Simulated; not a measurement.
The calculation's input:

```
crystal:
  periodic: [false, false, false]
  atoms:
    - {symbol: Ga, position_ang: [0.019649, 0.013800, -1.883630]}
    - {symbol: N, position_ang: [-0.002026, -0.001304, 0.183993]}
    - {symbol: C, position_ang: [0.658180, 1.244889, 0.638241]}
    - {symbol: C, position_ang: [-1.421012, -0.053505, 0.606970]}
    - {symbol: C, position_ang: [0.743224, -1.204966, 0.621050]}
    - {symbol: H, position_ang: [0.678610, 1.300006, 1.748276]}
    - {symbol: H, position_ang: [0.105022, 2.109857, 0.226461]}
    - {symbol: H, position_ang: [1.689893, 1.265340, 0.239643]}
    - {symbol: H, position_ang: [-1.945680, 0.830453, 0.198238]}
    - {symbol: H, position_ang: [-1.884120, -0.964332, 0.183132]}
    - {symbol: H, position_ang: [-1.503416, -0.065413, 1.715430]}
    - {symbol: H, position_ang: [0.249157, -2.100575, 0.199718]}
    - {symbol: H, position_ang: [1.772605, -1.149848, 0.219755]}
    - {symbol: H, position_ang: [0.770482, -1.272561, 1.730249]}
    - {symbol: F, position_ang: [1.771078, 0.072059, -2.190146]}
    - {symbol: F, position_ang: [-0.899616, 1.501890, -2.208168]}
    - {symbol: F, position_ang: [-0.802021, -1.525783, -2.229201]}
basis:
  gaussian: {orbitals: def2-TZVP, initial_orbitals: start.molden}
hamiltonian: {xc: pbe0, dispersion: d4}
scf: {omitted_lower_state_checks: [starts]}
output: {orbitals: {seedname: orbitals}}
```

Launched as:

```sh
dft run in.yaml --threads 4 --pin off --events-out ev --progress --plain --max-ram 4787MiB
```

Geometry: PBE-D4/def2-SVP.

Computed with an electronic-structure code, RKS PBE0-D4/def2-TZVP.

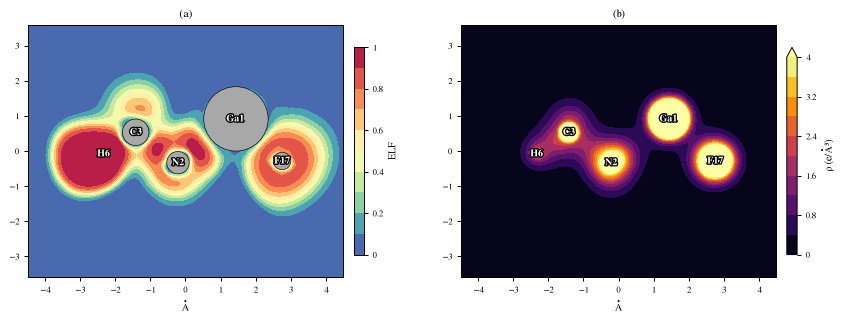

C3H9F3GaN. (a) ELF; (b) electron density on the plane of atoms Ga1, N2 and C3. Grey discs cover the atomic cores in the ELF map.

### Describe what can be read from this map.

The section cuts through Ga, N, C, H and F sites. C–N (1.48 Å): ρ is about 1.8 e/Å³ halfway; the ELF peaks at about 0.95 between the atoms (a shared electron pair). Ga–F (1.78 Å): the density is about 0.84 e/Å³ at the midpoint; the ELF peaks at about 0.80 in the valence shell of F, 0.6 Å from its nucleus, and is about 0.15 at the midpoint. Ga–N (2.07 Å): ρ at the midpoint is about 0.59 e/Å³; the ELF peaks at about 0.95 in the valence shell of N, 0.7 Å from its nucleus, and is about 0.45 at the midpoint. C–H (1.11 Å): ρ at the midpoint is about 1.9 e/Å³; the ELF climbs to about 1 towards the hydrogen, as it does in any bond to H (a covalent bond by its length). The ELF also peaks beside F17, away from the bonds: lone-pair regions.

Time and hardware: the PBE0-D4/def2-TZVP single point behind this (17 atoms in its input) took 25 s of wall time on 4 threads of AMD EPYC. The host was shared, and the program was a development build.
